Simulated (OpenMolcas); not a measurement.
Excited-state calculation, with input and output: CH$_{3}$F$_{3}$Si (part 4 of 4)

Continued. System: CH$_{3}$F$_{3}$Si. Method: CASPT2/ANO-S-VDZP (OpenMolcas 26.06). The geometry comes from this level: PBE0-D4/def2-TZVP.

Geometry of the input (Å):
```
C  -0.8053  -0.1827  0.5240
Si 0.7028  0.1415  -0.4564
F  1.9734  -0.5472  0.1792
F  0.5694  -0.4030  -1.9324
F  1.0140  1.6860  -0.5578
H  -1.0022  -1.2552  0.5795
H  -0.6903  0.1999  1.5401
H  -1.6698  0.3037  0.0679
```

Output, continued
```
        MATRIX ELEMENTS WILL BE COMPUTED FOR THE FOLLOWING ONE-ELECTRON OPERATORS, UNLESS ZERO BY SYMMETRY.
   (Herm=Hermitian, Anti=Antihermitian, Sing=Singlet operator, Trip=Triplet operator)
     MLTPL  0   1 (HERMSING)     MLTPL  1   1 (HERMSING)     MLTPL  1   2 (HERMSING)
     MLTPL  1   3 (HERMSING)     MLTPL  2   1 (HERMSING)     MLTPL  2   2 (HERMSING)
     MLTPL  2   3 (HERMSING)     MLTPL  2   4 (HERMSING)     MLTPL  2   5 (HERMSING)
     MLTPL  2   6 (HERMSING)     VELOCITY   1 (ANTISING)     VELOCITY   2 (ANTISING)
     VELOCITY   3 (ANTISING)     ANGMOM     1 (ANTISING)     ANGMOM     2 (ANTISING)
     ANGMOM     3 (ANTISING)     MLTPV  2   1 (ANTISING)     MLTPV  2   2 (ANTISING)
     MLTPV  2   3 (ANTISING)     MLTPV  2   4 (ANTISING)     MLTPV  2   5 (ANTISING)
     MLTPV  2   6 (ANTISING)

       EIGENSTATES OF A SPIN-FREE HAMILTONIAN WILL BE COMPUTED BASED ON:

  a Hamiltonian matrix assumed to be diagonal with energies read from the wavefunction file(s).

  Nr of states:                    3

   State:        1   2   3
  JobIph:        1   1   1
 Root nr:        1   2   3

  HAMILTONIAN MATRIX FOR THE ORIGINAL STATES:

  Diagonal, with energies
   -627.98203108   -627.60612560   -627.13609911

      OVERLAP MATRIX FOR THE ORIGINAL STATES:

  Diagonal, with elements
      1.00000000      1.00000000      1.00000000

::    RASSI State    1     Total energy:    -627.98203107749055
::    RASSI State    2     Total energy:    -627.60612559913079
::    RASSI State    3     Total energy:    -627.13609911481058

      ****************************************************************************************************
      *                                         Spin-free section                                        *
      *                 Note: index according to input order, order according to energy.                 *
      ****************************************************************************************************

  SPIN-FREE ENERGIES:
  (Shifted by EMIN (a.u.) =       -627.9820310775)

 SF State       Relative EMIN(au)   Rel lowest level(eV)    D:o, cm**(-1)

     1             0.0000000000        0.0000000000              0.0000
     2             0.3759054784       10.2289091636          82501.7163
     3             0.8459319627       23.0189813743         185660.6057

++ Dipole transition strengths (spin-free states):
   -----------------------------------------------
     for osc. strength at least  1.00000000E-05

      From   To        Osc. strength     Einstein coefficients Ax, Ay, Az (sec-1)    Total A (sec-1)
     -----------------------------------------------------------------------------------------------
         1    2       1.90665404E-01  5.89499217E+08  2.71886610E+07  2.48957650E+08  8.65645529E+08
         1    3       9.93363016E-05  1.55273849E+06  7.18244572E+04  6.59403598E+05  2.28396655E+06
         2    3       2.43340050E-01  1.17629593E+09  5.42517450E+07  4.96757738E+08  1.72730541E+09
     -----------------------------------------------------------------------------------------------
--

++ Velocity transition strengths (spin-free states):
   -------------------------------------------------
     for osc. strength at least  1.00000000E-05

      From   To        Osc. strength     Einstein coefficients Ax, Ay, Az (sec-1)    Total A (sec-1)
     -----------------------------------------------------------------------------------------------
         1    2       2.45685336E-01  7.59652932E+08  3.50344985E+07  3.20755691E+08  1.11544312E+09
         2    3       1.89175830E-01  9.14511095E+08  4.21764153E+07  3.86142969E+08  1.34283048E+09
     -----------------------------------------------------------------------------------------------
--

++ Length and velocity gauge comparison (spin-free states):
   --------------------------------------------------------

 --------------------------------------------------
 A comparison between the dipole oscillator strengths in
 length and velocity gauge will be performed

     All dipole oscillator differences above the tolerance of   1.00000000E-01  will be printed

 Due to basis set deficiency these oscillator may be problematic

 The tolerance is defined as ABS(1-O_l/O_v)
 O_l : dipole oscillator strength in length gauge
 O_p : dipole oscillator strength in velocity gauge
 --------------------------------------------------

  Problematic transitions have been found

      From   To       Difference (%) Osc. st. (len.) Osc. st. (vel.)
     ---------------------------------------------------------------
         1    2            22.394472  1.90665404E-01  2.45685336E-01
         1    3      ---------------  9.93363016E-05 below threshold
         2    3            28.631681  2.43340050E-01  1.89175830E-01
     ---------------------------------------------------------------

 Number of problematic transitions =                     3

--

 Electric-dipole - electric-octupole not included
 Electric-dipole - magnetic-quadrupole not included

      ****************************************************************************************************
      *                                    Special properties section                                    *
      ****************************************************************************************************

--- Stop Module: rassi /rc=_RC_ALL_IS_WELL_ ---

.##################.
.# Happy landing! #.
.##################.

    Timing: Wall=8.97 User=7.45 System=1.39
```

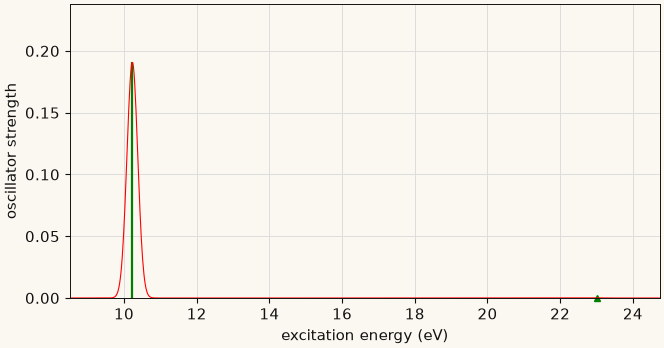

Fig. 1: Computed excitations as sticks (degenerate states added up, dark ones marked on the axis), with a Gaussian envelope of 0.35 eV full width at half maximum, scaled to the tallest. Of the 2 states the lowest lies at 10.23 eV (f = 0.191); the strongest line is at 10.23 eV, or 121 nm (f = 0.191).

Summary

```csv
quantity,value
outcome,converged
total energy,−627.982031 hartree
CASSCF energy,−627.130848 hartree
basis functions,89
lowest singlet excitation,10.23 eV
wall time,9.3 s
peak memory,0.098 GiB
```

Hardware: one thread of Intel Xeon Platinum 8488C (Sapphire Rapids). The host was shared with other jobs.
